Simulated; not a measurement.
# Layer-resolved density of states of 1T-SnSSe bilayer

The density of states of 1T-SnSSe bilayer, projected onto the atoms of each layer (PBE-D3(BJ), 12 × 12 k-points in the plane). Symbols along the top name the layers, the dashed line is the valence edge. The brightest or darkest 1 % of values share one colour.

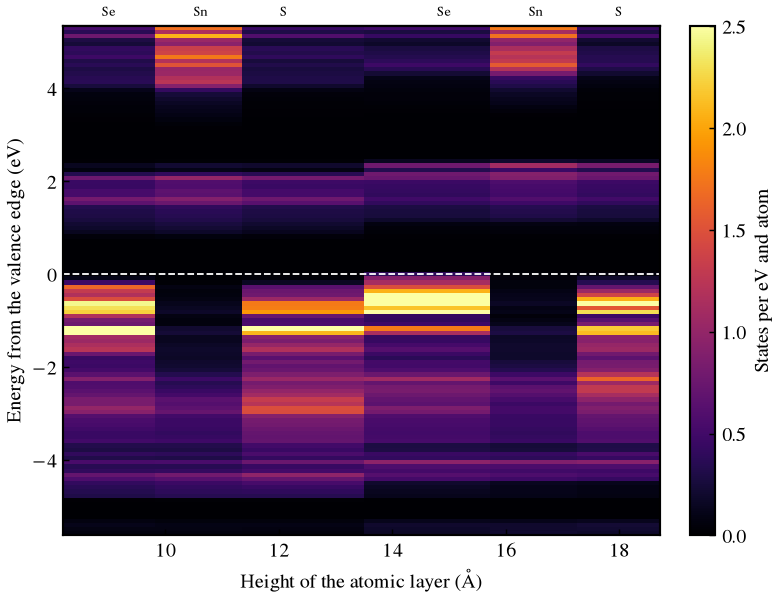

On this mesh of k-points the gap is 0.81 eV, and no layer has states in it. In the top 1 eV of the valence band the Se layer at 14.9 Å has the most states per atom (1.75 per eV), in the lowest 1 eV of the conduction band the Sn layer at 10.6 Å (0.43). Spin–orbit coupling is left out. The sheet is a model: the run doesn't tell whether it can be made.

Values given without a source come from calculations.

Measured cost: 56 s on 2 threads of Intel Xeon at 2.50GHz (Skylake/Cascade Lake), shared host (SCF, bands and DOS, PBE-D3(BJ), SnSeS, 6 atoms, k-mesh 12×12×1, cutoff 420 eV).
